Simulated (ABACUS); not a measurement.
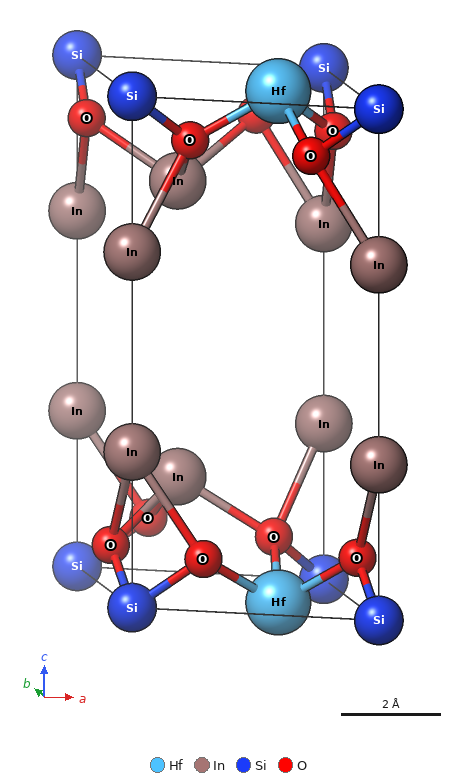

The structure (ball-and-stick view of the cell of the calculation, seen slightly off an axis).

## HfIn$_{4}$SiO$_{6}$: band-structure run (part 1 of 2)

HfIn$_{4}$SiO$_{6}$ (12 atoms in the cell), computed with Kohn-Sham DFT of a periodic cell, PBE, SG15 ONCV 1.2 PBE, no spin polarisation (ABACUS 3.10.1).

The structure was built on a prototype by a generator; it need not be a known phase. It belongs to a series of runs on one base structure; here: bands on the converged density.

What the program printed:
```
ABACUS v3.10.1

               Atomic-orbital Based Ab-initio Computation at UStc

 ------------------------------------------------------------------------------------

 READING GENERAL INFORMATION
                           global_out_dir = OUT.HfIn4SiO6/
                           global_in_card = INPUT
                               pseudo_dir = ./
                              orbital_dir =
                                    DSIZE = 4
                                    GSIZE = 1

 READING UNITCELL INFORMATION
                                    ntype = 4
                  lattice constant (Bohr) = 9.9729
              lattice constant (Angstrom) = 5.27743

 READING ATOM TYPE 1
                               atom label = Hf
                      L=0, number of zeta = 1
                      L=1, number of zeta = 1
                      L=2, number of zeta = 1
             number of atom for this type = 1

 READING ATOM TYPE 2
                               atom label = In
                      L=0, number of zeta = 1
                      L=1, number of zeta = 1
                      L=2, number of zeta = 1
             number of atom for this type = 4

 READING ATOM TYPE 3
                               atom label = Si
                      L=0, number of zeta = 1
                      L=1, number of zeta = 1
                      L=2, number of zeta = 1
             number of atom for this type = 1

 READING ATOM TYPE 4
                               atom label = O
                      L=0, number of zeta = 1
                      L=1, number of zeta = 1
                      L=2, number of zeta = 1
             number of atom for this type = 6

                        TOTAL ATOM NUMBER = 12
CARTESIAN COORDINATES ( UNIT =       9.972897341900 Bohr ).
    atom                   x                   y                   z     mag                  vx                  vy                  vz
tauc_Hf1            0.5000046842        0.2886723460        0.0000000000  0.0000        0.0000000000        0.0000000000        0.0000000000
tauc_In1            0.0000000000        0.0000000000        0.6091617251  0.0000        0.0000000000        0.0000000000        0.0000000000
tauc_In2            0.0000000000        0.0000000000        1.3916322219  0.0000        0.0000000000        0.0000000000        0.0000000000
tauc_In3           -0.0000056316        0.5773533522        1.5790065751  0.0000        0.0000000000        0.0000000000        0.0000000000
tauc_In4           -0.0000056316        0.5773533522        0.4217873720  0.0000        0.0000000000        0.0000000000        0.0000000000
tauc_Si1            0.0000000000        0.0000000000        0.0000000000  0.0000        0.0000000000        0.0000000000        0.0000000000
tauc_O1            0.6205193321        0.6105134761        1.8001543300  0.0000        0.0000000000        0.0000000000        0.0000000000
tauc_O2            0.2815399744        0.0233826938        0.2006396170  0.0000        0.0000000000        0.0000000000        0.0000000000
tauc_O3            0.1610197461        0.2321295281        1.8001543300  0.0000        0.0000000000        0.0000000000        0.0000000000
tauc_O4            0.3794793321        0.6105134761        0.2006396170  0.0000        0.0000000000        0.0000000000        0.0000000000
tauc_O5            0.7184599744        0.0233826938        1.8001543300  0.0000        0.0000000000        0.0000000000        0.0000000000
tauc_O6            0.8389797461        0.2321295281        0.2006396170  0.0000        0.0000000000        0.0000000000        0.0000000000

                          Volume (Bohr^3) = 1718.69
                             Volume (A^3) = 254.683

 Lattice vectors: (Cartesian coordinate: in unit of a_0)
                   +1                  +0                  +0
            -0.500001           +0.866026                  +0
                   +0                  +0            +2.00079
 Reciprocal vectors: (Cartesian coordinate: in unit of 2 pi/a_0)
                   +1           +0.577351                  -0
                   -0             +1.1547                  -0
                   +0                  -0           +0.499802
 The esolver type has been set to : ksdft_pw

                PAO radial cut off (Bohr) = 7

 Read in pseudopotential file is Hf_ONCV_PBE-1.2.upf
                     pseudopotential type = NC
          exchange-correlation functional = PBE
                 nonlocal core correction = 0
                        valence electrons = 26
                                     lmax = 3
                           number of zeta = 0
                     number of projectors = 8
                           L of projector = 0
                           L of projector = 0
                           L of projector = 1
                           L of projector = 1
                           L of projector = 2
                           L of projector = 2
                           L of projector = 3
                           L of projector = 3
                PAO radial cut off (Bohr) = 7

 Read in pseudopotential file is In_ONCV_PBE-1.2.upf
                     pseudopotential type = NC
          exchange-correlation functional = PBE
                 nonlocal core correction = 0
                        valence electrons = 13
                                     lmax = 2
                           number of zeta = 0
                     number of projectors = 6
                           L of projector = 0
                           L of projector = 0
                           L of projector = 1
                           L of projector = 1
                           L of projector = 2
                           L of projector = 2
                PAO radial cut off (Bohr) = 7

 Read in pseudopotential file is Si_ONCV_PBE-1.2.upf
                     pseudopotential type = NC
          exchange-correlation functional = PBE
                 nonlocal core correction = 0
                        valence electrons = 4
                                     lmax = 1
                           number of zeta = 0
                     number of projectors = 4
                           L of projector = 0
                           L of projector = 0
                           L of projector = 1
                           L of projector = 1
                PAO radial cut off (Bohr) = 7

 Read in pseudopotential file is O_ONCV_PBE-1.2.upf
                     pseudopotential type = NC
          exchange-correlation functional = PBE
                 nonlocal core correction = 0
                        valence electrons = 6
                                     lmax = 1
                           number of zeta = 0
                     number of projectors = 4
                           L of projector = 0
                           L of projector = 0
                           L of projector = 1
                           L of projector = 1
     initial pseudo atomic orbital number = 0

 SETUP THE ELECTRONS NUMBER
            electron number of element Hf = 26
      total electron number of element Hf = 26
            electron number of element In = 13
      total electron number of element In = 52
            electron number of element Si = 4
      total electron number of element Si = 4
             electron number of element O = 6
       total electron number of element O = 36
            AUTOSET number of electrons:  = 118
                           occupied bands = 59
                                   NBANDS = 77
                                   NLOCAL = 108

%%%%%%%%%%%%%%%%%%%%%%%%%%%%%%%%%%%%%%%%%%%%%%%%%%%%%%%%%%%%%%%%%%%%%%%%%%%%%%%%%%%%%%%%%%%%%%%%%%%%%%%%%%
 Warning: the number of valence electrons in pseudopotential > 4 for Hf: [Xe] 4f14 5d2 6s2
 Warning: the number of valence electrons in pseudopotential > 3 for In: [Kr] 4d10 5s2 5p1
 Pseudopotentials with additional electrons can yield (more) accurate outcomes, but may be less efficient.
 If you're confident that your chosen pseudopotential is appropriate, you can safely ignore this warning.
%%%%%%%%%%%%%%%%%%%%%%%%%%%%%%%%%%%%%%%%%%%%%%%%%%%%%%%%%%%%%%%%%%%%%%%%%%%%%%%%%%%%%%%%%%%%%%%%%%%%%%%%%%

 SETUP THE PLANE WAVE BASIS
 energy cutoff for charge/potential (unit:Ry) = 336
            fft grid for charge/potential = [ 60, 60, 120 ]
                        fft grid division = [ 1, 1, 1 ]
        big fft grid for charge/potential = [ 60, 60, 120 ]
                                     nbxx = 432000
                                     nrxx = 432000

 SETUP PLANE WAVES FOR CHARGE/POTENTIAL
                    number of plane waves = 178671
                         number of sticks = 2299

 PARALLEL PW FOR CHARGE/POTENTIAL
     PROC   COLUMNS(POT)             PW
        1           2299         178671
 --------------- sum -------------------
        1           2299         178671
                            number of |g| = 45272
                                  max |g| = 846.327
                                  min |g| = 0

----------- Double Check Mixing Parameters Begin ------------
mixing_type: broyden
mixing_beta: 0.7
mixing_gg0: 1
mixing_gg0_min: 0.1
mixing_ndim: 8
----------- Double Check Mixing Parameters End ------------

 SETUP K-POINTS
                                    nspin = 1
                                   nkstot = 57
K-POINTS DIRECT COORDINATES
 KPOINTS    DIRECT_X    DIRECT_Y    DIRECT_Z  WEIGHT
       1  0.00000000  0.00000000  0.00000000  1.0000
       2  0.08333333  0.00000000  0.00000000  1.0000
       3  0.16666667  0.00000000  0.00000000  1.0000
       4  0.25000000  0.00000000  0.00000000  1.0000
       5  0.33333333  0.00000000  0.00000000  1.0000
       6  0.41666667  0.00000000  0.00000000  1.0000
       7  0.50000000  0.00000000  0.00000000  1.0000
       8  0.47222222  0.05555555  0.00000000  1.0000
       9  0.44444444  0.11111111  0.00000000  1.0000
      10  0.41666666  0.16666666  0.00000000  1.0000
      11  0.38888889  0.22222222  0.00000000  1.0000
      12  0.36111111  0.27777778  0.00000000  1.0000
      13  0.33333333  0.33333333  0.00000000  1.0000
      14  0.27777778  0.27777778  0.00000000  1.0000
      15  0.22222222  0.22222222  0.00000000  1.0000
      16  0.16666666  0.16666666  0.00000000  1.0000
      17  0.11111111  0.11111111  0.00000000  1.0000
      18  0.05555555  0.05555555  0.00000000  1.0000
      19  0.00000000  0.00000000  0.00000000  1.0000
      20  0.00000000  0.00000000  0.08333333  1.0000
      21  0.00000000  0.00000000  0.16666667  1.0000
      22  0.00000000  0.00000000  0.25000000  1.0000
      23  0.00000000  0.00000000  0.33333333  1.0000
      24  0.00000000  0.00000000  0.41666667  1.0000
      25  0.00000000  0.00000000  0.50000000  1.0000
      26  0.08333333  0.00000000  0.50000000  1.0000
      27  0.16666667  0.00000000  0.50000000  1.0000
      28  0.25000000  0.00000000  0.50000000  1.0000
      29  0.33333333  0.00000000  0.50000000  1.0000
      30  0.41666667  0.00000000  0.50000000  1.0000
[... 27 further k points ...]

           k-point number in this process = 15
       minimum distributed K point number = 14

[... K-POINTS CARTESIAN COORDINATES: 15 rows ...]

[... K-POINTS DIRECT COORDINATES: 15 rows ...]

 SETUP PLANE WAVES FOR WAVE FUNCTIONS
     energy cutoff for wavefunc (unit:Ry) = 84
              fft grid for wave functions = [ 60, 60, 120 ]
                    number of plane waves = 25453
                         number of sticks = 637

 PARALLEL PW FOR WAVE FUNCTIONS
     PROC   COLUMNS(POT)             PW
        1            637          25453
 --------------- sum -------------------
        1            637          25453

 SETUP NONLOCAL PSEUDOPOTENTIALS IN PLANE WAVE BASIS
 Hf non-local projectors:
 projector 1 L=0
 projector 2 L=0
 projector 3 L=1
 projector 4 L=1
 projector 5 L=2
 projector 6 L=2
 projector 7 L=3
 projector 8 L=3
 In non-local projectors:
 projector 1 L=0
 projector 2 L=0
 projector 3 L=1
 projector 4 L=1
 projector 5 L=2
 projector 6 L=2
 Si non-local projectors:
 projector 1 L=0
 projector 2 L=0
 projector 3 L=1
 projector 4 L=1
 O non-local projectors:
 projector 1 L=0
 projector 2 L=0
 projector 3 L=1
 projector 4 L=1
      TOTAL NUMBER OF NONLOCAL PROJECTORS = 160

 Init Non-Local PseudoPotential table :
 Init Non-Local-Pseudopotential done.

                                     npwx = 22421

 -------------------------------------------
 NONSELF-CONSISTENT
 -------------------------------------------

                                 init_chg = file
 try to read charge from file
 Read in the charge density: OUT.HfIn4SiO6//HfIn4SiO6-CHARGE-DENSITY.restart

 PW ALGORITHM --------------- ION=   1  ELEC=   1--------------------------------

 k(1/57) Iter steps (avg)=25 threshold=1e-07
 k(2/57) Iter steps (avg)=26 threshold=1e-07
 k(3/57) Iter steps (avg)=27 threshold=1e-07
 k(4/57) Iter steps (avg)=28 threshold=1e-07
 k(5/57) Iter steps (avg)=26 threshold=1e-07
 k(6/57) Iter steps (avg)=26 threshold=1e-07
 k(7/57) Iter steps (avg)=26 threshold=1e-07
 k(8/57) Iter steps (avg)=31 threshold=1e-07
 k(9/57) Iter steps (avg)=28 threshold=1e-07
 k(10/57) Iter steps (avg)=26 threshold=1e-07
 k(11/57) Iter steps (avg)=26 threshold=1e-07
 k(12/57) Iter steps (avg)=27 threshold=1e-07
 k(13/57) Iter steps (avg)=28 threshold=1e-07
 k(14/57) Iter steps (avg)=26 threshold=1e-07
 k(15/57) Iter steps (avg)=27 threshold=1e-07
[... levels at 15 k points of this process ...]

 Density error is 0.00000000000
                          Error Threshold = 1.00000000000e-07
----------------------------------------------------------
     Energy           Rydberg                 eV
----------------------------------------------------------
 E_KohnSham     -1066.0659712690     -14504.5716531628
 E_KS(sigma->0) -1066.0655279431     -14504.5656214044
 E_Harris       -1066.0659712690     -14504.5716531628
 E_band         -42.7331967429       -581.4149694584
 E_one_elec     -1335.1470014737     -18165.6068876567
 E_Hartree      736.7772318725       10024.3685101328
 E_xc           -139.3649334765      -1896.1571966710
 E_Ewald        -328.3303815395      -4467.1640154511
 E_entropy(-TS) -0.0008866518        -0.0120635169
 E_descf        0.0000000000         0.0000000000
 E_exx          0.0000000000         0.0000000000
 E_Fermi        0.5872929365         7.9905303310
----------------------------------------------------------

 charge density convergence is achieved
 final etot is -14504.571653 eV
 EFERMI = 7.9905303310 eV

 STATE ENERGY(eV) AND OCCUPATIONS    NSPIN == 1
 1/15 kpoint (Cartesian) = 0.0000 0.0000 0.0000 (22421 pws)
       1       -54.7726      0.0350877
       2       -23.5957      0.0350877
       3       -23.5652      0.0350877
       4       -23.5652      0.0350877
       5       -12.9432      0.0350877
       6       -11.2509      0.0350877
       7       -11.2508      0.0350877
       8       -11.2228      0.0350877
       9       -10.5977      0.0350877
      10       -10.5976      0.0350877
      11       -6.97540      0.0350877
      12       -6.97540      0.0350877
      13       -6.97318      0.0350877
      14       -6.97318      0.0350877
      15       -6.87033      0.0350877
      16       -6.87033      0.0350877
      17       -6.85854      0.0350877
      18       -6.85853      0.0350877
      19       -6.85852      0.0350877
      20       -6.83326      0.0350877
      21       -6.64840      0.0350877
      22       -6.64840      0.0350877
      23       -6.64710      0.0350877
      24       -6.64628      0.0350877
      25       -6.64628      0.0350877
      26       -6.62048      0.0350877
      27       -6.59939      0.0350877
      28       -6.59939      0.0350877
      29       -6.55921      0.0350877
      30       -6.55921      0.0350877
      31       -4.76691      0.0350877
      32       -4.69903      0.0350877
      33       -4.69901      0.0350877
      34       -4.58189      0.0350877
      35       -4.57817      0.0350877
      36       -4.57816      0.0350877
      37       -4.55945      0.0350877
      38       -1.42041      0.0350877
      39       0.490945      0.0350877
      40       0.884382      0.0350877
      41       0.884431      0.0350877
      42        1.00988      0.0350877
      43        1.49241      0.0350877
      44        2.27879      0.0350877
      45        2.27879      0.0350877
      46        2.91549      0.0350877
      47        3.05998      0.0350877
      48        3.06000      0.0350877
      49        3.44228      0.0350877
      50        3.85383      0.0350877
      51        3.85390      0.0350877
      52        4.29555      0.0350877
      53        4.51550      0.0350877
      54        4.51552      0.0350877
      55        5.06575      0.0350877
      56        5.06576      0.0350877
      57        5.51552      0.0350877
      58        7.04297      0.0350877
      59        7.96084      0.0226052
      60        9.65223    1.29353e-16
      61        9.76181    1.44555e-17
      62        9.76186    1.44396e-17
      63        9.94744    3.52932e-19
      64        9.94751    3.52439e-19
      65        10.1926    2.62203e-21
      66        11.4125    6.64732e-32
      67        11.4125    6.64152e-32
      68        11.9195    2.62009e-36
      69        12.0145    3.91967e-37
      70        12.3155    9.51887e-40
      71        12.3156    9.51643e-40
      72        12.6472    1.25278e-42
      73        12.6472    1.25213e-42
      74        13.4571    1.15681e-49
      75        13.7112    7.17550e-52
      76        14.3391    2.52370e-57
      77        15.1496    2.30163e-64
```

The ABACUS run behind this: 12 atoms in its input, one SCF iteration, on 4 MPI ranks of Intel Xeon Platinum 8375C (Ice Lake). Launch command: `OMP_NUM_THREADS=1 mpirun -np 4 abacus > log`.
